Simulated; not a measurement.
**72-atom supercell of alpha-quartz SiO2**

What do PBEsol, HSE06 and r²SCAN give for the perfect crystal in this cell, and at what cost?

Method: density functional theory, PAW datasets, plane waves.

**1. The starting cell**

72 atoms (24 Si, 48 O); a = 9.902 Å, b = 9.902 Å, c = 10.886 Å, α = 90.00°, β = 90.00°, γ = 120.00°.

The runs, in order: (2) PBEsol cell relaxation at the single k point (¼, ¼, ¼), on 1 × NVIDIA H100 80GB HBM3 with 2 threads of AMD EPYC 7R13; (3) HSE06 single point at the Γ point alone, on 1 × NVIDIA H100 80GB HBM3 with 2 threads of AMD EPYC 7R13; (4) r²SCAN single point at the Γ point alone, on 1 × NVIDIA H100 80GB HBM3 with 2 threads of AMD EPYC 7R13.

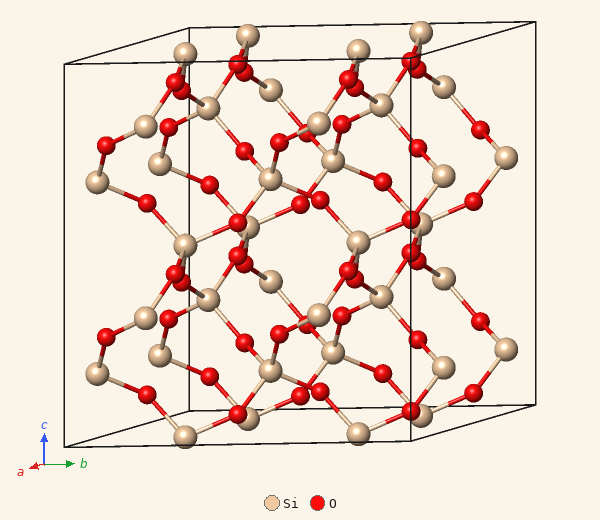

Start, viewed slightly off an axis; silicon light orange, oxygen red. Atoms on faces are repeated.

**2. PBEsol relaxation of the cell and the positions**

Contents of in.yaml:

```yaml
crystal:
  lattice:
    - [9.901639, 0.000000, 0.000000]
    - [-4.950819, 8.575071, 0.000000]
    - [0.000000, 0.000000, 10.885880]
  atoms:
    - { symbol: Si, position: [0.235357, 0.000000, 0.166667] }
    - { symbol: Si, position: [0.235357, 0.000000, 0.666667] }
    - { symbol: Si, position: [0.235357, 0.500000, 0.166667] }
    - { symbol: Si, position: [0.235357, 0.500000, 0.666667] }
    - { symbol: Si, position: [0.735357, 0.000000, 0.166667] }
    - { symbol: Si, position: [0.735357, 0.000000, 0.666667] }
    - { symbol: Si, position: [0.735357, 0.500000, 0.166667] }
    - { symbol: Si, position: [0.735357, 0.500000, 0.666667] }
    - { symbol: Si, position: [0.000000, 0.235357, 0.333333] }
    - { symbol: Si, position: [0.000000, 0.235357, 0.833333] }
    - { symbol: Si, position: [0.000000, 0.735357, 0.333333] }
    - { symbol: Si, position: [0.000000, 0.735357, 0.833333] }
    - { symbol: Si, position: [0.500000, 0.235357, 0.333333] }
    - { symbol: Si, position: [0.500000, 0.235357, 0.833333] }
    - { symbol: Si, position: [0.500000, 0.735357, 0.333333] }
    - { symbol: Si, position: [0.500000, 0.735357, 0.833333] }
    - { symbol: Si, position: [0.264643, 0.264643, 0.000000] }
    - { symbol: Si, position: [0.264643, 0.264643, 0.500000] }
    - { symbol: Si, position: [0.264643, 0.764643, 0.000000] }
    - { symbol: Si, position: [0.264643, 0.764643, 0.500000] }
    - { symbol: Si, position: [0.764643, 0.264643, 0.000000] }
    - { symbol: Si, position: [0.764643, 0.264643, 0.500000] }
    - { symbol: Si, position: [0.764643, 0.764643, 0.000000] }
    - { symbol: Si, position: [0.764643, 0.764643, 0.500000] }
    - { symbol: O, position: [0.206335, 0.133213, 0.107060] }
    - { symbol: O, position: [0.206335, 0.133213, 0.607060] }
    - { symbol: O, position: [0.206335, 0.633213, 0.107060] }
    - { symbol: O, position: [0.206335, 0.633213, 0.607060] }
    - { symbol: O, position: [0.706335, 0.133213, 0.107060] }
    - { symbol: O, position: [0.706335, 0.133213, 0.607060] }
    - { symbol: O, position: [0.706335, 0.633213, 0.107060] }
    - { symbol: O, position: [0.706335, 0.633213, 0.607060] }
    - { symbol: O, position: [0.366787, 0.073122, 0.273727] }
    - { symbol: O, position: [0.366787, 0.073122, 0.773727] }
    - { symbol: O, position: [0.366787, 0.573122, 0.273727] }
    - { symbol: O, position: [0.366787, 0.573122, 0.773727] }
    - { symbol: O, position: [0.866787, 0.073122, 0.273727] }
    - { symbol: O, position: [0.866787, 0.073122, 0.773727] }
    - { symbol: O, position: [0.866787, 0.573122, 0.273727] }
    - { symbol: O, position: [0.866787, 0.573122, 0.773727] }
    - { symbol: O, position: [0.426878, 0.293665, 0.440394] }
    - { symbol: O, position: [0.426878, 0.293665, 0.940394] }
    - { symbol: O, position: [0.426878, 0.793665, 0.440394] }
    - { symbol: O, position: [0.426878, 0.793665, 0.940394] }
    - { symbol: O, position: [0.926878, 0.293665, 0.440394] }
    - { symbol: O, position: [0.926878, 0.293665, 0.940394] }
    - { symbol: O, position: [0.926878, 0.793665, 0.440394] }
    - { symbol: O, position: [0.926878, 0.793665, 0.940394] }
    - { symbol: O, position: [0.133213, 0.206335, 0.392940] }
    - { symbol: O, position: [0.133213, 0.206335, 0.892940] }
    - { symbol: O, position: [0.133213, 0.706335, 0.392940] }
    - { symbol: O, position: [0.133213, 0.706335, 0.892940] }
    - { symbol: O, position: [0.633213, 0.206335, 0.392940] }
    - { symbol: O, position: [0.633213, 0.206335, 0.892940] }
    - { symbol: O, position: [0.633213, 0.706335, 0.392940] }
    - { symbol: O, position: [0.633213, 0.706335, 0.892940] }
    - { symbol: O, position: [0.073122, 0.366787, 0.226273] }
    - { symbol: O, position: [0.073122, 0.366787, 0.726273] }
    - { symbol: O, position: [0.073122, 0.866787, 0.226273] }
    - { symbol: O, position: [0.073122, 0.866787, 0.726273] }
    - { symbol: O, position: [0.573122, 0.366787, 0.226273] }
    - { symbol: O, position: [0.573122, 0.366787, 0.726273] }
    - { symbol: O, position: [0.573122, 0.866787, 0.226273] }
    - { symbol: O, position: [0.573122, 0.866787, 0.726273] }
    - { symbol: O, position: [0.293665, 0.426878, 0.059606] }
    - { symbol: O, position: [0.293665, 0.426878, 0.559606] }
    - { symbol: O, position: [0.293665, 0.926878, 0.059606] }
    - { symbol: O, position: [0.293665, 0.926878, 0.559606] }
    - { symbol: O, position: [0.793665, 0.426878, 0.059606] }
    - { symbol: O, position: [0.793665, 0.426878, 0.559606] }
    - { symbol: O, position: [0.793665, 0.926878, 0.059606] }
    - { symbol: O, position: [0.793665, 0.926878, 0.559606] }
  symmetry: { detect: false }
kpoints:
  mp_grid: { grid: [1, 1, 1], shift: [0.25, 0.25, 0.25] }
hamiltonian:
  xc: pbesol
scf:
  occupations: { method: fermi_dirac, width: 0.01 }
relax:
  f_tol: 0.03
  max_steps: 80
  escape_saddle: false
  adjacent_minimum: "off"
  cell: { fix: [alpha, beta, gamma] }
output:
  forces: true
  eigenvalues: true
  populations: true
```

Command:

```bash
dft run in.yaml --threads 2 --pin off --max-ram 20900MiB --runs-dir r --events-out ev --progress --plain --backend cuda --devices 0, --max-vram 18GiB
```

The log of the run:

```text
Pseudopotentials: kind: paw
Functional definition: PBEsol
  exchange = pbesol_x
  correlation = pbesol_c
Crystal: 72 atoms, lattice volume = 924.290 Å³
Basis set: ecut = 420 eV, 18049 PW (Γ), exchange–correlation on 144×144×150 points (8 copies of the dense FFT grid, shifted against one another)
Bands: 264, of which v1, the nominal top of the filled ones, is band 192 counted from 1 (191 counted from 0)
Symmetry: 1 space group operations
k-points: 1
Non-local potential: Si, projectors of the file, l = 0: 2, l = 1: 2, l = 2: 2
Non-local potential: O, projectors of the file, l = 0: 2, l = 1: 2, l = 2: 1
PAW form: soft (Blöchl's): semilocal exchange-correlation on the pseudo side does not see the compensation charge
PAW frozen core: Si, regenerated for the run's functional, and the local potential with it (the file was generated under x = pbe(κ = 0.804, μ = 0.2195149727645171), c = pbe(β = 0.06672455060314922))
PAW frozen core: O, regenerated for the run's functional, and the local potential with it (the file was generated under x = pbe(κ = 0.804, μ = 0.2195149727645171), c = pbe(β = 0.06672455060314922))
PAW one-centre angular grid: Si, 110 points (default); XC on 64 Gauss nodes
PAW one-centre angular grid: O, 110 points (default); XC on 64 Gauss nodes
Initial density: superposition of atomic densities (neutral atoms: chi_scale 0, normalization atom), corrected by the library's trained network
Initial wavefunctions: pseudopotential atomic-orbital guess
Functional: x = pbesol(κ = 0.804, μ = 0.12345679012345678), c = pbesol(β = 0.046)
SCF iter   1: F=—  HF=-41919.011467 eV  |F-HF|=—  |Δ(HF+E_count)|=         —  Δρ=1.18e-2  dr2=9.77e-1  ethr=1.77e-3  ⟨swp⟩=6.0  Hψ=1174  notcnv=0  defer=35
preconditioner: auto → Resta (q_TF=auto, 2.357 Å⁻¹)  ε∞=3.1  [insulator: Δε(μ)=6.477 eV  Ē_g=16.588 eV  σ=0.010 eV  W_gap=1.00  n_scr=212 (ndim 8)  ℏωp=23.9 eV  f_vac=0.118  D(μ)=0.00/eV (n_scr^D=0)  ε∞_Penn≈3.1]
SCF iter   2: F=—  HF=-41918.737122 eV  |F-HF|=—  |Δ(HF+E_count)|=   2.74e-1  Δρ=1.44e-3  dr2=8.24e-3  ethr=2.55e-4  ⟨swp⟩=2.0  Hψ=450  notcnv=0  defer=66
SCF iter   3: F=—  HF=-41918.741409 eV  |F-HF|=—  |Δ(HF+E_count)|=   4.29e-3  Δρ=7.53e-4  dr2=3.26e-3  ethr=2.15e-6  ⟨swp⟩=2.0  Hψ=348  notcnv=0  defer=66
SCF iter   4: F=—  HF=-41918.743366 eV  |F-HF|=—  |Δ(HF+E_count)|=   1.96e-3  Δρ=7.91e-5  dr2=6.64e-5  ethr=8.50e-7  ⟨swp⟩=2.0  Hψ=300  notcnv=0  defer=66
SCF iter   5: F=—  HF=-41918.744464 eV  |F-HF|=—  |Δ(HF+E_count)|=   1.10e-3  Δρ=2.71e-5  dr2=6.79e-6  ethr=1.73e-8  ⟨swp⟩=2.0  Hψ=378  notcnv=0  defer=66
SCF iter   6: F=—  HF=-41918.744480 eV  |F-HF|=—  |Δ(HF+E_count)|=   1.59e-5  Δρ=1.61e-5  dr2=1.66e-6  ethr=1.77e-9  ⟨swp⟩=2.0  Hψ=390  notcnv=0  defer=66
SCF iter   7: F=—  HF=-41918.744480 eV  |F-HF|=—  |Δ(HF+E_count)|=   5.88e-8  Δρ=5.73e-6  dr2=2.05e-7  ethr=4.32e-10  ⟨swp⟩=2.0  Hψ=386  notcnv=0  defer=66
SCF iter   8: F=-41918.744480 eV  HF=-41918.744480 eV  |F-HF|=1.72e-8  |Δ(HF+E_count)|=   1.74e-7  Δρ=1.18e-6  dr2=1.10e-8  ethr=2.60e-11  ⟨swp⟩=12.0  Hψ=1441  notcnv=0
SCF 1 converged in 8 iterations: F = -41918.744480 eV  dr2 = 1.10e-8
relax step   1: F+E_penalty+E_count = -41918.74448017 eV  Δ(F+E_penalty+E_count) = +0.000e0 eV  max|allowed force component| = 8.700e-3 eV/Å  Δτ_max = 0.0000 Å  P = -0.002 GPa  Ω = 924.290 Å³  fix = [alpha, beta, gamma]  reactions: alpha -0.007, beta +0.009, gamma -0.025 GPa/rad  (8 SCF iters, dr2 threshold 1.00e-7 eV, accepted)
Initial density: handed on by an earlier stage of this run
Initial wavefunctions: pseudopotential atomic-orbital guess (no wavefunctions were taken with the density)
iter 1 solved again at ethr=5.05e-7 eV; its pass at ethr=3.10e-3 eV (dr2=1.94e-3 eV) is discarded
SCF iter   1: F=—  HF=-41918.743334 eV  |F-HF|=—  |Δ(HF+E_count)|=         —  Δρ=2.36e-6  dr2=2.71e-8  ethr=5.05e-7  ⟨swp⟩=5.0  Hψ=2089  notcnv=0
eigensolver tolerance schedule: the retry pair's looser diagonalisation over-reported the residual by 71614.73 of it (diagonalisation noise at an unbounded share of the residual, at the tolerance the schedule requests for it); recorded, not acted on — ethr = c·dr2/N_el stays at c = 1.0e-1
[... from here the SCF cycle lines were not kept, up to the last twenty ...]
preconditioner: auto → Resta (q_TF=auto, 2.357 Å⁻¹)  ε∞=3.1  [insulator: Δε(μ)=6.579 eV  Ē_g=16.679 eV  σ=0.010 eV  W_gap=1.00  n_scr=212 (ndim 8)  ℏωp=23.9 eV  f_vac=0.111  D(μ)=0.00/eV (n_scr^D=0)  ε∞_Penn≈3.1]
SCF iter   2: F=—  HF=-41918.744480 eV  |F-HF|=—  |Δ(HF+E_count)|=   1.15e-3  Δρ=1.79e-6  dr2=1.94e-8  ethr=7.05e-12  ⟨swp⟩=4.0  Hψ=721  notcnv=0
SCF iter   3: F=—  HF=-41918.744480 eV  |F-HF|=—  |Δ(HF+E_count)|=  6.91e-10  Δρ=9.33e-7  dr2=5.34e-9  ethr=5.04e-12  ⟨swp⟩=2.0  Hψ=408  notcnv=0
SCF iter   4: F=-41918.744480 eV  HF=-41918.744480 eV  |F-HF|=1.16e-9  |Δ(HF+E_count)|=   7.23e-9  Δρ=2.20e-7  dr2=4.40e-10  ethr=1.00e-12  ⟨swp⟩=3.0  Hψ=892  notcnv=0
SCF 2 converged in 4 iterations: F = -41918.744480 eV  dr2 = 4.40e-10
relax step   2: F+E_penalty+E_count = -41918.74448018 eV  Δ(F+E_penalty+E_count) = -5.326e-9 eV  max|allowed force component| = 8.699e-3 eV/Å  Δτ_max = 0.0000 Å  P = -0.002 GPa  Ω = 924.290 Å³  fix = [alpha, beta, gamma]  reactions: alpha -0.007, beta +0.009, gamma -0.025 GPa/rad  stress off target by 2.27e-2 GPa on what of the cell is left free  SCF on the basis re-selected at this cell (its ener [...]
SCF converged after 4 iterations
Free energy (F): -41918.744480 eV
Harris-Foulkes:  -41918.744480 eV  (|F-HF|=1.16e-9)
Internal energy: -41918.744480 eV  (E = F + TS)
E sigma→0 (E₀):  -41918.744480 eV
Fermi energy:    5.503718 eV
--- Per-component energies (eV) ---
  E_band       = -1729.836433
  E_kinetic    = 9618.229708
  E_local      = -23713.233253  (includes V_loc(G=0)·N_el)
  E_nonlocal   = 2902.784685
  E_hartree    = 8472.090368
  E_xc         = -4835.552595
  E_vxc        = -5645.970474  (∫ρ·V_xc dr)
  E_paw        = -19340.985865  (= ΣΔE_a)
  E_vpaw       = -1835.953768  (= ΣTr[D̂ρ^β])
  E_aug_tail   = 0.124789  (compensation charges beyond the density's cutoff)
  E_ewald      = -15024.653592
  E_core_change = 2.451275  (= ΣΔE_core)
  E_smearing   = -0.000000  (= −TS)
  E_closure    = -0.000000  (closes the sum)
  Σ components = -41918.744480   (vs F -41918.744480, Δ=0.00e0)
--- Forces (eV/Å), atoms counted from 1 ---
  atom   1  Si    -0.00175213     0.00289814    -0.00230275
  atom   2  Si    -0.00175408     0.00289831    -0.00230310
  atom   3  Si    -0.00175197     0.00289801    -0.00230278
  atom   4  Si    -0.00175414     0.00289813    -0.00230311
  atom   5  Si    -0.00175199     0.00289835    -0.00230293
  atom   6  Si    -0.00175422     0.00289820    -0.00230323
  atom   7  Si    -0.00175231     0.00289804    -0.00230268
  atom   8  Si    -0.00175426     0.00289835    -0.00230311
  atom   9  Si     0.00302872     0.00034288     0.00223585
  atom  10  Si     0.00302782     0.00034437     0.00223433
  atom  11  Si     0.00302871     0.00034276     0.00223582
  atom  12  Si     0.00302815     0.00034416     0.00223439
  atom  13  Si     0.00302876     0.00034292     0.00223566
  atom  14  Si     0.00302799     0.00034401     0.00223428
  atom  15  Si     0.00302878     0.00034254     0.00223601
  atom  16  Si     0.00302781     0.00034420     0.00223424
  atom  17  Si     0.00236873     0.00368594    -0.00017762
  atom  18  Si     0.00236782     0.00368416    -0.00017646
  atom  19  Si     0.00236874     0.00368564    -0.00017790
  atom  20  Si     0.00236797     0.00368410    -0.00017644
  atom  21  Si     0.00236891     0.00368558    -0.00017774
  atom  22  Si     0.00236806     0.00368401    -0.00017654
  atom  23  Si     0.00236875     0.00368574    -0.00017753
  atom  24  Si     0.00236784     0.00368411    -0.00017649
  atom  25  O      0.00079342     0.00020074     0.00106773
  atom  26  O      0.00079271     0.00020298     0.00106541
  atom  27  O      0.00079331     0.00020081     0.00106765
  atom  28  O      0.00079256     0.00020320     0.00106526
  atom  29  O      0.00079348     0.00020069     0.00106769
  atom  30  O      0.00079265     0.00020311     0.00106526
  atom  31  O      0.00079343     0.00020081     0.00106759
  atom  32  O      0.00079273     0.00020301     0.00106535
  atom  33  O     -0.00787825    -0.00370787    -0.00309695
  atom  34  O     -0.00787638    -0.00370560    -0.00309398
  atom  35  O     -0.00787823    -0.00370785    -0.00309690
  atom  36  O     -0.00787625    -0.00370551    -0.00309384
  atom  37  O     -0.00787821    -0.00370784    -0.00309692
  atom  38  O     -0.00787622    -0.00370568    -0.00309382
  atom  39  O     -0.00787823    -0.00370783    -0.00309689
  atom  40  O     -0.00787637    -0.00370583    -0.00309398
  atom  41  O      0.00328938     0.00103115    -0.00333118
  atom  42  O      0.00329093     0.00103091    -0.00333233
  atom  43  O      0.00328920     0.00103109    -0.00333117
  atom  44  O      0.00329106     0.00103082    -0.00333255
  atom  45  O      0.00328919     0.00103104    -0.00333122
  atom  46  O      0.00329108     0.00103085    -0.00333251
  atom  47  O      0.00328933     0.00103108    -0.00333120
  atom  48  O      0.00329102     0.00103093    -0.00333228
  atom  49  O      0.00035122     0.00041512    -0.00095985
  atom  50  O      0.00034929     0.00041484    -0.00096136
  atom  51  O      0.00035122     0.00041517    -0.00095982
  atom  52  O      0.00034922     0.00041499    -0.00096125
  atom  53  O      0.00035130     0.00041512    -0.00095985
  atom  54  O      0.00034922     0.00041480    -0.00096143
  atom  55  O      0.00035126     0.00041516    -0.00095978
  atom  56  O      0.00034923     0.00041481    -0.00096138
  atom  57  O      0.00018608    -0.00869580     0.00275387
  atom  58  O      0.00018506    -0.00869850     0.00275677
  atom  59  O      0.00018610    -0.00869570     0.00275379
  atom  60  O      0.00018514    -0.00869830     0.00275659
  atom  61  O      0.00018620    -0.00869571     0.00275385
  atom  62  O      0.00018504    -0.00869839     0.00275661
  atom  63  O      0.00018592    -0.00869568     0.00275364
  atom  64  O      0.00018508    -0.00869851     0.00275674
  atom  65  O     -0.00038598     0.00383026     0.00381233
  atom  66  O     -0.00038425     0.00382882     0.00380996
  atom  67  O     -0.00038604     0.00383059     0.00381236
  atom  68  O     -0.00038433     0.00382885     0.00380997
  atom  69  O     -0.00038604     0.00383066     0.00381241
  atom  70  O     -0.00038421     0.00382891     0.00380986
  atom  71  O     -0.00038601     0.00383042     0.00381237
  atom  72  O     -0.00038430     0.00382878     0.00380997
  max |Σ_I F_I| component: 2.59e-6 eV/Å
--- Stress (GPa, compression-positive) ---
       -0.001608       0.018721      -0.012864
        0.018721       0.019202       0.006458
       -0.012864       0.006450      -0.022693
  P = ⅓ Tr σ = -0.0017 GPa (-0.017 kbar)
--- Band table (eV) ---
  k-point 0: bands = [... 180 lower levels ..., "1.9113", "1.9168", "1.9258", "1.9748", "1.9780", "2.0343", "2.1130", "2.1432", "2.1711", "2.1777", "2.2097", "2.2108", "8.7899", "9.4757", "9.4879", "9.6594", "10.1260", "10.1857", "10.6520", "10.8234", "10.8524", "11.0202", "11.0747", "11.1649", ... 60 higher levels ...]
--- Relaxed structure (1 steps of the walk, 1 accepted, 1 SCFs on fresh bases) ---
  F+E_penalty+E_count = -41918.74448018 eV   max|allowed force component| = 8.699e-3 eV/Å   (the final SCF, on the basis selected at the relaxed cell)
  cell:  # Å, volume = 924.2902 Å³
    - [9.901639, 0.0, 0.0]
    - [-4.950819, 8.575071, 0.0]
    - [0.0, 0.0, 10.88588]
  atoms:
    - { symbol: Si, position: [0.235357, 0.0, 0.16666699999999998] }
    - { symbol: Si, position: [0.235357, 0.0, 0.6666669999999999] }
[... 70 atoms left out; the next input holds them all, rounded ...]
--- Löwdin populations: 72 sites ---
  site symbol       q [e]
     0     Si      2.2340
     1     Si      2.2340
     2     Si      2.2340
     3     Si      2.2340
     4     Si      2.2340
     5     Si      2.2340
     6     Si      2.2340
     7     Si      2.2340
     8     Si      2.2340
     9     Si      2.2340
    10     Si      2.2340
    11     Si      2.2340
    12     Si      2.2340
    13     Si      2.2340
    14     Si      2.2340
    15     Si      2.2340
    16     Si      2.2342
    17     Si      2.2342
    18     Si      2.2342
    19     Si      2.2342
    20     Si      2.2342
    21     Si      2.2342
    22     Si      2.2342
    23     Si      2.2342
    24      O      6.7736
    25      O      6.7736
    26      O      6.7736
    27      O      6.7736
    28      O      6.7736
    29      O      6.7736
    30      O      6.7736
    31      O      6.7736
    32      O      6.7736
    33      O      6.7736
    34      O      6.7736
    35      O      6.7736
    36      O      6.7736
    37      O      6.7736
    38      O      6.7736
    39      O      6.7736
    40      O      6.7734
    41      O      6.7734
    42      O      6.7734
    43      O      6.7734
    44      O      6.7734
    45      O      6.7734
    46      O      6.7734
    47      O      6.7734
    48      O      6.7736
    49      O      6.7736
    50      O      6.7736
    51      O      6.7736
    52      O      6.7736
    53      O      6.7736
    54      O      6.7736
    55      O      6.7736
    56      O      6.7736
    57      O      6.7736
    58      O      6.7736
    59      O      6.7736
    60      O      6.7736
    61      O      6.7736
    62      O      6.7736
    63      O      6.7736
    64      O      6.7734
    65      O      6.7734
    66      O      6.7734
    67      O      6.7734
    68      O      6.7734
    69      O      6.7734
    70      O      6.7734
    71      O      6.7734
  spilling = 0.013680 (of n_electrons = 384.000000)
```

It took 4.7 s on 1 × NVIDIA H100 80GB HBM3 with 2 threads of AMD EPYC 7R13, shared host; peak host memory 1.4 GiB.

Recorded steps of the relaxation (solves on a freshly chosen basis count as rows, and their energies jump a little):

| accepted step | energy change (eV) | largest force component (eV/Å) | SCF cycles | pressure (GPa) |
| --- | --- | --- | --- | --- |
| 1 | 0.000 | 0.009 | 8 | 0.00 |
| 2 | 0.000 | 0.009 | 4 | 0.00 |

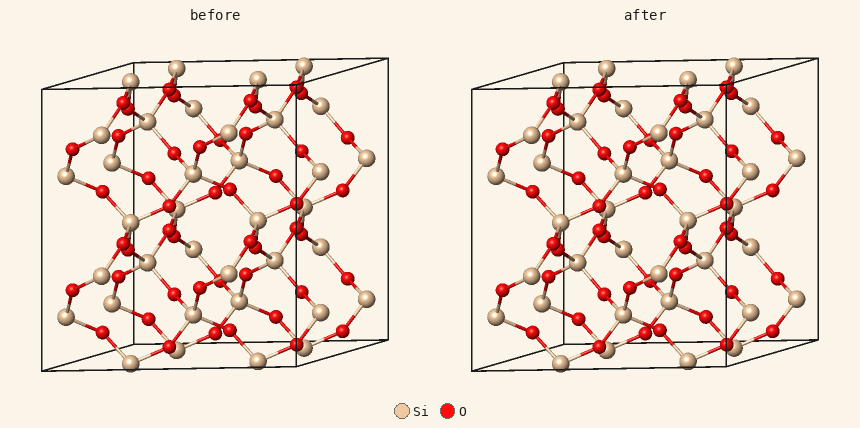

Before and after, at one scale.

|  | before | after | change |
| --- | --- | --- | --- |
| a (Å) | 9.902 | 9.902 | +0.00 % |
| b (Å) | 9.902 | 9.902 | +0.00 % |
| c (Å) | 10.886 | 10.886 | +0.00 % |
| volume (Å³/atom) | 12.837 | 12.837 | +0.00 % |

Bonds in the relaxed cell, counted within a distance cut:

| pair | count | mean (Å) | spread (Å) | least | most |
| --- | --- | --- | --- | --- | --- |
| O–Si | 96 | 1.621 | 0.002 | 1.619 | 1.623 |

Top filled level 2.211 eV, lowest empty level 8.790 eV: 6.58 eV apart at the single k point (¼, ¼, ¼).

[end of part 1 of 3]
